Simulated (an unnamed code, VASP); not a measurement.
# InS in two plane-wave programs, part 2 of 2

Wanted: the spread between two codes on one cell, functional and k mesh.  The structure shown is the end of the VASP relaxation below.

VASP 6.6.1 and the unnamed code.

So far: The starting structure; VASP: relaxation, PBE; the unnamed code: single point, PBE; Side by side.

## 5. VASP: band structure, PBE

Level of this step: PBE; plane waves and PAW (In_d_GW, S_GW) (VASP).

The same path points are solved in both programs, so levels can be compared one by one.

Contents of INCAR:

```
SYSTEM = InS
PREC = Accurate
ENCUT = 300
EDIFF = 1E-08
NELM = 100
ISMEAR = 0
SIGMA = 0.01
LREAL = .FALSE.
ALGO = Normal
GGA = PE
NBANDS = 25
LORBIT = 11
LWAVE = .TRUE.
LCHARG = .FALSE.
KPAR = 8
```

Contents of POSCAR:

```
InS
1.0
    3.7888400000      0.0000000000      0.0000000000
   -1.8944200000      3.2812316909      0.0000000000
    0.0000000000      0.0000000000     13.0000000000
In S
2 2
Direct
    0.3333333333      0.6666666667      0.6082746673
    0.3333333333      0.6666666667      0.3917253327
    0.6666666667      0.3333333333      0.7044935505
    0.6666666667      0.3333333333      0.2955064495
```

Contents of KPOINTS:

```
Automatic mesh
0
Gamma
9 9 1
0 0 0
```

Contents of KPOINTS_OPT:

```
Line mode
12
Line-mode
Reciprocal
  0.00000000   0.00000000   0.00000000 GAMMA
  0.50000000   0.00000000   0.00000000 M

  0.50000000   0.00000000   0.00000000 M
  0.33333333   0.33333333   0.00000000 K

  0.33333333   0.33333333   0.00000000 K
  0.00000000   0.00000000   0.00000000 GAMMA

  0.00000000   0.00000000   0.00000000 GAMMA
  0.00000000   0.00000000   0.50000000 A

  0.00000000   0.00000000   0.50000000 A
  0.50000000   0.00000000   0.50000000 L

  0.50000000   0.00000000   0.50000000 L
  0.33333333   0.33333333   0.50000000 H

  0.33333333   0.33333333   0.50000000 H
  0.00000000   0.00000000   0.50000000 A

  0.50000000   0.00000000   0.50000000 L
  0.50000000   0.00000000   0.00000000 M

  0.33333333   0.33333333   0.00000000 K
  0.33333333   0.33333333   0.50000000 H
```

PAW data sets: In_d_GW and S_GW (PBE family, release 64).

On the command line:

```
$ mpirun -np 8 vasp_std
```

Numbers of over 12 decimals in the logs are rounded to 6 here.

The log of the run:

```text
[banner, memory and clock lines left out]
running    8 mpi-ranks, on    1 nodes
[...]
[... a notice as in an earlier step ...]

 LDA part: xc-table for (Slater+PW92), standard interpolation
 POSCAR, INCAR and KPOINTS ok, starting setup
[...]
entering main loop
       N       E                     dE             d eps       ncg     rms          rms(c)
DAV:   1     0.447203358956E+03    0.44720E+03   -0.11369E+04   662   0.192E+03
DAV:   2     0.860603907675E+02   -0.36114E+03   -0.34565E+03   748   0.522E+02
DAV:   3    -0.319960865115E+01   -0.89260E+02   -0.87664E+02   998   0.435E+02
DAV:   4    -0.157858861944E+02   -0.12586E+02   -0.12551E+02  1168   0.131E+02
[...]
DAV:  16    -0.152989345371E+02    0.58584E-06   -0.23309E-06  1200   0.184E-02    0.601E-03
DAV:  17    -0.152989342745E+02    0.26261E-06   -0.58322E-07  1008   0.134E-02    0.776E-04
DAV:  18    -0.152989342748E+02   -0.29149E-09   -0.99032E-08   872   0.286E-03
   1 F= -.15298934E+02 E0= -.15298934E+02  d E =-.678977E-29
 Start KPOINTS_OPT (optional k-point list driver)
k-point batch [1-12\108]
       N       E                     dE             ncg
DAV:   1     0.889257469208E+03   -0.43691E+04      694
DAV:   2    -0.317661426541E+04   -0.40659E+04      780
DAV:   3    -0.424281866629E+04   -0.10662E+04     1005
DAV:   4    -0.438151622293E+04   -0.13870E+03     1120
[...]
DAV:  13    -0.438616420529E+04   -0.87102E-07      920
DAV:  14    -0.438616420530E+04   -0.12029E-07      704
DAV:  15    -0.438616420530E+04   -0.16516E-08      616
[...]
k-point batch [97-108\108]
       N       E                     dE             ncg
DAV:   1     0.883073370998E+03   -0.11185E+05      661
DAV:   2    -0.331535032038E+04   -0.41984E+04      706
DAV:   3    -0.432274125676E+04   -0.10074E+04      951
DAV:   4    -0.446993944337E+04   -0.14720E+03     1144
[...]
DAV:  13    -0.447453719397E+04   -0.87713E-07      888
DAV:  14    -0.447453719398E+04   -0.12069E-07      696
DAV:  15    -0.447453719398E+04   -0.15125E-08      624
 writing wavefunctions
```

From OUTCAR (step 5):

```text
  Total        1.9884488      1.9884488     -0.2361661      0.0000000      0.0000000      0.0000000
  in kB       19.7123538     19.7123538     -2.3412167      0.0000000      0.0000000      0.0000000
  external PRESSURE =      12.3611636 kB  Pullay stress =       0.0000000 kB

 POSITION                                       TOTAL-FORCE (eV/Angst)
 -----------------------------------------------------------------------------------
     -0.00000      2.18749      7.90757         0.000000     -0.000000     -0.002645
     -0.00000      2.18749      5.09243         0.000000     -0.000000      0.002645
      1.89442      1.09374      9.15842        -0.000000      0.000000      0.015888
      1.89442      1.09374      3.84158        -0.000000     -0.000000     -0.015888
 -----------------------------------------------------------------------------------
    total drift:                                0.000000     -0.000000     -0.000000

  FREE ENERGIE OF THE ION-ELECTRON SYSTEM (eV)
  ---------------------------------------------------
  free  energy   TOTEN  =       -15.2989342748 eV

  energy  without entropy=      -15.2989342748  energy(sigma->0) =      -15.29893427

[... 3 further parts left out ...]
[key lines of the parts left out:]
E-fermi :  -0.4974
```

## 6. The unnamed code: band structure, PBE

The same cell, functional, mesh and smearing now go to the unnamed code, which takes its cutoff from its data sets.

Contents of input.yaml:

```yaml
crystal:
  lattice:
    - [3.78884, 0.0, 0.0]
    - [-1.89442, 3.2812316909, 0.0]
    - [0.0, 0.0, 13.0]
  atoms:
    - { symbol: In, position: [0.3333333333, 0.6666666667, 0.6082746673] }
    - { symbol: In, position: [0.3333333333, 0.6666666667, 0.3917253327] }
    - { symbol: S, position: [0.6666666667, 0.3333333333, 0.7044935505] }
    - { symbol: S, position: [0.6666666667, 0.3333333333, 0.2955064495] }
hamiltonian:
  xc: pbe
  pseudopotentials: { kind: paw }
kpoints:
  mp_grid: { grid: [9, 9, 1] }
  band_path:
    path:
      - [0.0, 0.0, 0.0]
      - [0.13636, 0.0, 0.0]
      - [0.31818, 0.0, 0.0]
      - [0.5, 0.0, 0.0]
      - [0.4697, 0.06061, 0.0]
      - [0.40909, 0.18182, 0.0]
      - [0.34848, 0.30303, 0.0]
      - [0.30303, 0.30303, 0.0]
      - [0.18182, 0.18182, 0.0]
      - [0.06061, 0.06061, 0.0]
      - [0.0, 0.0, 0.0]
      - [0.0, 0.0, 0.18182]
      - [0.0, 0.0, 0.36364]
      - [0.0, 0.0, 0.5]
      - [0.13636, 0.0, 0.5]
      - [0.31818, 0.0, 0.5]
      - [0.5, 0.0, 0.5]
      - [0.4697, 0.06061, 0.5]
      - [0.40909, 0.18182, 0.5]
      - [0.34848, 0.30303, 0.5]
      - [0.30303, 0.30303, 0.5]
      - [0.18182, 0.18182, 0.5]
      - [0.12121, 0.12121, 0.5]
      - [0.06061, 0.06061, 0.5]
      - [0.5, 0.0, 0.5]
      - [0.5, 0.0, 0.31818]
      - [0.5, 0.0, 0.13636]
      - [0.5, 0.0, 0.0]
      - [0.33333, 0.33333, 0.13636]
      - [0.33333, 0.33333, 0.31818]
      - [0.33333, 0.33333, 0.5]
    npoints: 1
scf:
  occupations: { method: gaussian, width: 0.01 }
  n_extra_bands: 8
output:
  forces: true
  eigenvalues: true
  write_density: true
  write_potential: true
  elf: true
  volumetric_format: npy
```

On the command line:

```
$ dft run input.yaml --threads 2 --pin off --max-ram 4608MiB --backend cpu --events-out ev --progress --plain --runs-dir out
```

The log of the run:

```text
[...]
Crystal: 4 atoms, lattice volume = 161.617 Å³
Basis set: ecut = 420 eV, 3163 PW (Γ), exchange–correlation on 54×54×180 points (8 copies of the dense FFT grid, shifted against one another)
Bands: 27, of which v1, the nominal top of the filled ones, is band 19 counted from 1 (18 counted from 0)
Symmetry: 12 space group operations
[...]
k-points: 12 of 81 (time reversal used)
[...]
max |Σ_I F_I| component: 5.09e-17 eV/Å
--- Band table (eV; the first three rows and the last of 12) ---
  k-point 0: bands = [... 15 lower, 0.9208, 0.9743, 0.9743, 1.1838, 3.5190, 5.0474, 7.2083, 7.4190, ... 4 higher]
  k-point 1: bands = [... 15 lower, 0.3762, 0.7769, 0.8446, 1.2487, 3.9821, 5.6149, 6.6390, 7.4020, ... 4 higher]
  k-point 2: bands = [... 15 lower, -0.3854, 0.4431, 0.5421, 1.2972, 4.5148, 5.1396, 6.7817, 6.8461, ... 4 higher]
  k-point 11: bands = [... 15 lower, -1.5175, -0.3906, 0.0016, 0.5283, 4.0274, 4.9612, 5.5722, 6.5225, ... 4 higher]
[key lines of the parts left out:]
SCF converged after 6 iterations
Free energy (F): -13001.869524 eV
Fermi energy:    2.408834 eV
```

Run time: 6.7 s. Hardware: 2 threads of Arm Neoverse V2, shared host; peak memory 0.38 GiB; 12 s of CPU time.

## 7. Comparison

What differs besides the data sets and the points named for the pairs above, as far as they apply: the cutoff is 420 eV in the unnamed code and 300 eV in VASP. Total energies have different zeros and are not compared.

Both answers:

```
                     quantity  unnamed  VASP  difference
gap over the path points (eV)   2.191  2.182      +0.009
```

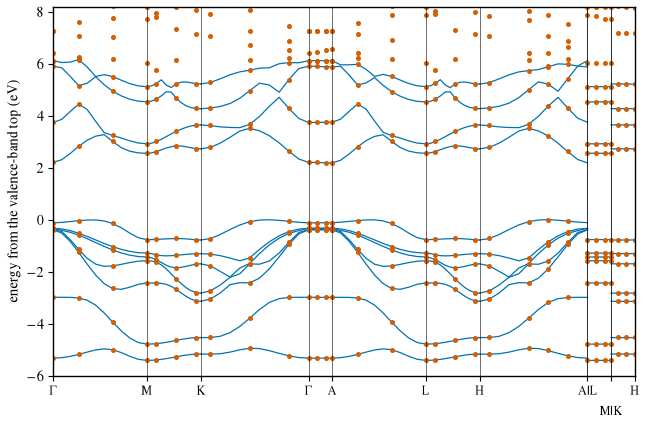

Bands from VASP (lines) and levels from the unnamed code (dots). Dots without a line are higher empty bands that the VASP plot leaves out.

Levels at points of the path, from each program's valence-band top (eV; 4 filled, then empty):

```
k (reciprocal lattice)                                 unnamed                                    VASP
     0.000 0.000 0.000  -0.39 -0.33 -0.33 -0.12 2.21 3.74 5.90  -0.39 -0.33 -0.33 -0.12 2.20 3.74 5.90
     0.136 0.000 0.000  -1.14 -0.60 -0.52 -0.04 2.83 4.44 5.15  -1.14 -0.59 -0.52 -0.04 2.82 4.44 5.15
     0.318 0.000 0.000  -1.78 -1.16 -1.04 -0.15 3.01 3.24 4.94  -1.78 -1.16 -1.04 -0.15 3.01 3.23 4.94
     0.500 0.000 0.000  -1.58 -1.44 -1.28 -0.77 2.55 2.93 4.53  -1.58 -1.44 -1.28 -0.77 2.55 2.92 4.53
     0.470 0.061 0.000  -1.64 -1.54 -1.35 -0.76 2.62 3.01 4.63  -1.64 -1.54 -1.35 -0.76 2.62 3.00 4.64
     0.409 0.182 0.000  -2.27 -1.85 -1.37 -0.72 2.83 3.40 4.68  -2.27 -1.85 -1.37 -0.73 2.83 3.39 4.68
     0.348 0.303 0.000  -2.80 -1.71 -1.31 -0.77 2.73 3.64 4.27  -2.80 -1.71 -1.31 -0.77 2.73 3.63 4.27
     0.303 0.303 0.000  -2.74 -1.78 -1.32 -0.72 2.78 3.62 4.29  -2.74 -1.78 -1.32 -0.73 2.78 3.61 4.29
     0.182 0.182 0.000  -1.70 -1.69 -1.47 -0.08 3.52 3.66 4.96  -1.70 -1.69 -1.47 -0.08 3.51 3.66 4.96
     0.061 0.061 0.000  -0.87 -0.53 -0.46 -0.06 2.64 4.28 5.38  -0.87 -0.53 -0.46 -0.06 2.63 4.28 5.38
```

At this near-relaxed geometry the largest component of a force difference is 11 meV/Å. Among the levels compared (up to four filled and three empty ones at each point), filled levels agree within 3 meV and empty ones within 11 meV.

## 8. What came out

```
difference in gap on the k mesh (single point, PBE)          : -0.0094 eV
difference in gap over the path points (band structure, PBE) : 0.0091 eV
```

In words: The difference in gap on the k mesh is -0.0094 eV (single point, PBE), within the 0.08 eV picked in this series as the mark of a large difference. Differences of this kind measure data sets and numerical settings, not the functional's error against experiment.

[Lines on the potential files, build, host, timing and source positions are cut from VASP's logs without a mark.]

[Logs are printed without paths, hosts, clocks, repeated set-up lines and the standing remarks that a program may print on its own settings, such as how far it seeks lower states.]

[Hosts, paths, dates, database ids (printed as entryN), source tags and the programs' standing remarks are cut or masked in the printed files.]
